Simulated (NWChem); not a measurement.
## Run report: SiF$_{5}$ (charge −1), excited-state calculation (part 1 of 2)

- system: SiF$_{5}$, charge −1, SMILES F[Si-](F)(F)(F)F
- method: TDA (BP86)/6-31G*, UKS, dispersion D2, DKH2 (NWChem 7.3.0)

The geometry comes from this level: PBE0-D4/def2-TZVPD.

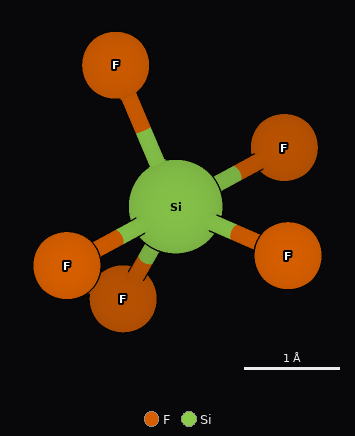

*The input geometry (ball-and-stick view, seen at a tilt).*

Bond lengths as drawn: F–Si 1.63 to 1.67 Å.

Input file:
```
start f5si
memory stack 880 mb heap 220 mb global 1100 mb
charge -1

geometry noautosym nocenter noautoz
   F    -0.716900   -1.106000    1.023500
   Si    0.000000    0.000000    0.000000
   F    -1.466700    0.583500   -0.396400
   F     0.651500   -1.218400   -0.860200
   F     0.716500    1.105800   -1.024000
   F     0.815500    0.635100    1.257000
end

basis "ao basis"
   F library 6-31G*
   Si library 6-31G*
end

relativistic
   douglas-kroll dkh
end

dft
   xc becke88 perdew86
   odft
   disp vdw 2
   grid medium
   direct
   mulliken
   noprint "final vectors analysis"
end

tddft
   cis
   nroots 3
   freeze core 10
end

task tddft
```

Command:
```bash
nwchem f5si.nw > f5si.out
```

Output:
```
Northwest Computational Chemistry Package (NWChem) 7.3.0
             --------------------------------------------------------

           Job information
           ---------------

    nwchem branch   = 7.3.0
    use scalapack   = T
    input           = f5si.nw
    prefix          = f5si.
    data base       = ./f5si.db
    status          = startup
    nproc           =        1

           Memory information
           ------------------

    heap     =     28835834 doubles =      220.0 Mbytes
    stack    =    115343359 doubles =      880.0 Mbytes
    global   =    144179200 doubles =     1100.0 Mbytes (distinct from heap & stack)
    total    =    288358393 doubles =     2200.0 Mbytes
    verify   = yes
    hardfail = no

           Directory information
           ---------------------

  0 permanent = .
  0 scratch   = .

                                NWChem Input Module
                                -------------------

 Scaling coordinates for geometry "geometry" by  1.889725989
 (inverse scale =  0.529177249)

                             Geometry "geometry" -> ""
                             -------------------------

 Output coordinates in angstroms (scale by  1.889725989 to convert to a.u.)

  No.       Tag          Charge          X              Y              Z
 ---- ---------------- ---------- -------------- -------------- --------------
    1 F                    9.0000    -0.71690000    -1.10600000     1.02350000
    2 Si                  14.0000     0.00000000     0.00000000     0.00000000
    3 F                    9.0000    -1.46670000     0.58350000    -0.39640000
    4 F                    9.0000     0.65150000    -1.21840000    -0.86020000
    5 F                    9.0000     0.71650000     1.10580000    -1.02400000
    6 F                    9.0000     0.81550000     0.63510000     1.25700000

      Atomic Mass
      -----------

      F                 18.998400
      Si                27.976930

 Effective nuclear repulsion energy (a.u.)     371.6097936321

            Nuclear Dipole moment (a.u.)
            ----------------------------
        X                 Y               Z
 ---------------- ---------------- ----------------
    -0.0017007534    -0.0000000000    -0.0017007534

            XYZ format geometry
            -------------------
     6
 geometry
 F                    -0.71690000    -1.10600000     1.02350000
 Si                    0.00000000     0.00000000     0.00000000
 F                    -1.46670000     0.58350000    -0.39640000
 F                     0.65150000    -1.21840000    -0.86020000
 F                     0.71650000     1.10580000    -1.02400000
 F                     0.81550000     0.63510000     1.25700000

 ==============================================================================
                                internuclear distances
 ------------------------------------------------------------------------------
       center one      |      center two      | atomic units |  angstroms
 ------------------------------------------------------------------------------
    2 Si               |   1 F                |     3.15348  |     1.66875
    3 F                |   2 Si               |     3.07556  |     1.62752
    4 F                |   2 Si               |     3.07561  |     1.62754
    5 F                |   2 Si               |     3.15349  |     1.66875
    6 F                |   2 Si               |     3.07535  |     1.62740
 ------------------------------------------------------------------------------
                         number of included internuclear distances:          5
 ==============================================================================

 ==============================================================================
                                 internuclear angles
 ------------------------------------------------------------------------------
        center 1       |       center 2       |       center 3       |  degrees
 ------------------------------------------------------------------------------
    1 F                |   2 Si               |   3 F                |    89.99
    1 F                |   2 Si               |   4 F                |    90.00
    1 F                |   2 Si               |   5 F                |   179.98
    1 F                |   2 Si               |   6 F                |    90.01
    3 F                |   2 Si               |   4 F                |   120.03
    3 F                |   2 Si               |   5 F                |    89.99
    3 F                |   2 Si               |   6 F                |   119.99
    4 F                |   2 Si               |   5 F                |    89.99
    4 F                |   2 Si               |   6 F                |   119.99
    5 F                |   2 Si               |   6 F                |    90.01
 ------------------------------------------------------------------------------
                            number of included internuclear angles:         10
 ==============================================================================

                      Basis "ao basis" -> "" (cartesian)
                      -----
  [basis functions not shown]

 Summary of "ao basis" -> "" (cartesian)
 ------------------------------------------------------------------------------
       Tag                 Description            Shells   Functions and Types
 ---------------- ------------------------------  ------  ---------------------
 F                           6-31G*                  6       15   3s2p1d
 Si                          6-31G*                  8       19   4s3p1d

Douglas-Kroll integrals are switched on !

Integrals for the no-pair equation with external-field projection operators
will be computed (Douglas-Kroll-Hess).

  perdew86 is a nonlocal functional; adding perdew81 local functional.

                                 NWChem DFT Module
                                 -----------------

 Summary of "ao basis" -> "ao basis" (cartesian)
 ------------------------------------------------------------------------------
       Tag                 Description            Shells   Functions and Types
 ---------------- ------------------------------  ------  ---------------------
 F                           6-31G*                  6       15   3s2p1d
 Si                          6-31G*                  8       19   4s3p1d

  Caching 1-el integrals

            General Information
            -------------------
          SCF calculation type: DFT
          Wavefunction type:  spin polarized.
          No. of atoms     :     6
          No. of electrons :    60
           Alpha electrons :    30
            Beta electrons :    30
          Charge           :    -1
          Spin multiplicity:     1
          Use of symmetry is: off; symmetry adaption is: off
          Maximum number of iterations:  50
          This is a Direct SCF calculation.
          AO basis - number of functions:    94
                     number of shells:    38
          Convergence on energy requested:  1.00D-06
          Convergence on density requested:  1.00D-05
          Convergence on gradient requested:  5.00D-04

              XC Information
              --------------
                    Becke 1988 Exchange Functional  1.000
                Perdew 1981 Correlation Functional  1.000 local
                Perdew 1986 Correlation Functional  1.000 non-local

             Grid Information
             ----------------
          Grid used for XC integration:  medium
          Radial quadrature: Mura-Knowles
          Angular quadrature: Lebedev.
          Tag              B.-S. Rad. Rad. Pts. Rad. Cut. Ang. Pts.
          ---              ---------- --------- --------- ---------
          F                   0.50       49           8.0       434
          Si                  1.10       88           6.0       590
          Grid pruning is: on
          Number of quadrature shells:   333
          Spatial weights used:  Erf1

          Convergence Information
          -----------------------
          Convergence aids based upon iterative change in
          total energy or number of iterations.
          Levelshifting, if invoked, occurs when the
          HOMO/LUMO gap drops below (HL_TOL):  1.00D-02
          DIIS, if invoked, will attempt to extrapolate
          using up to (NFOCK): 10 stored Fock matrices.

                    Damping( 0%)  Levelshifting(0.5)       DIIS
                  --------------- ------------------- ---------------
          dE  on:    start            ASAP                start
          dE off:    2 iters         50 iters            50 iters

      Screening Tolerance Information
      -------------------------------
          Density screening/tol_rho:  1.00D-10
          AO Gaussian exp screening on grid/accAOfunc:  14
          CD Gaussian exp screening on grid/accCDfunc:  20
          XC Gaussian exp screening on grid/accXCfunc:  20
          Schwarz screening/accCoul:  1.00D-08

      Dispersion Parameters
      ---------------------

          s6 scale factor :        1.050000000000
              vdW contrib :       -0.003281526897

      Superposition of Atomic Density Guess
      -------------------------------------

 Sum of atomic energies:        -785.67896764

 Renormalizing density from      59.00 to     60

      Non-variational initial energy
      ------------------------------

 Total energy =    -795.157928
 1-e energy   =   -1869.597984
 2-e energy   =     702.830262
 HOMO         =      -0.273445
 LUMO         =       0.369739

   Time after variat. SCF:      2.5

     ---------------------------------------------
      Total Density - Mulliken Population Analysis
     ---------------------------------------------

    Atom       Charge   Shell Charges
 -----------   ------   -------------------------------------------------------
    1 F    9     9.66   2.00  0.96  3.37  0.87  2.36  0.09
    2 Si  14    11.84   2.00  1.99  5.95  0.52  0.75  0.09  0.29  0.26
    3 F    9     9.61   2.00  0.96  3.35  0.87  2.34  0.09
    4 F    9     9.61   2.00  0.96  3.35  0.87  2.34  0.09
    5 F    9     9.66   2.00  0.96  3.37  0.87  2.36  0.09
    6 F    9     9.61   2.00  0.96  3.35  0.87  2.34  0.09

     --------------------------------------------
      Spin Density - Mulliken Population Analysis
     --------------------------------------------

    Atom       Charge   Shell Charges
 -----------   ------   -------------------------------------------------------
    1 F    9     0.00   0.00  0.00  0.00  0.00  0.00  0.00
    2 Si  14     0.00   0.00  0.00  0.00  0.00  0.00  0.00  0.00  0.00
    3 F    9     0.00   0.00  0.00  0.00  0.00  0.00  0.00
    4 F    9     0.00   0.00  0.00  0.00  0.00  0.00  0.00
    5 F    9     0.00   0.00  0.00  0.00  0.00  0.00  0.00
    6 F    9     0.00   0.00  0.00  0.00  0.00  0.00  0.00
   Time prior to 1st pass:      2.5

 Grid_pts file          = ./f5si.gridpts.0
 Record size in doubles =  12289        No. of grid_pts per rec  =   3070
 Max. records in memory =     72        Max. recs in file   = *********

           Memory utilization after 1st SCF pass:
           Heap Space remaining (MW):        0.00                  20
          Stack Space remaining (MW):      115.34           115342396
```

Cost: the NWChem run behind this (6 atoms in its input) took 26 s of wall time on one thread of Intel Xeon 6975P-C (Granite Rapids). The host was shared with other jobs.
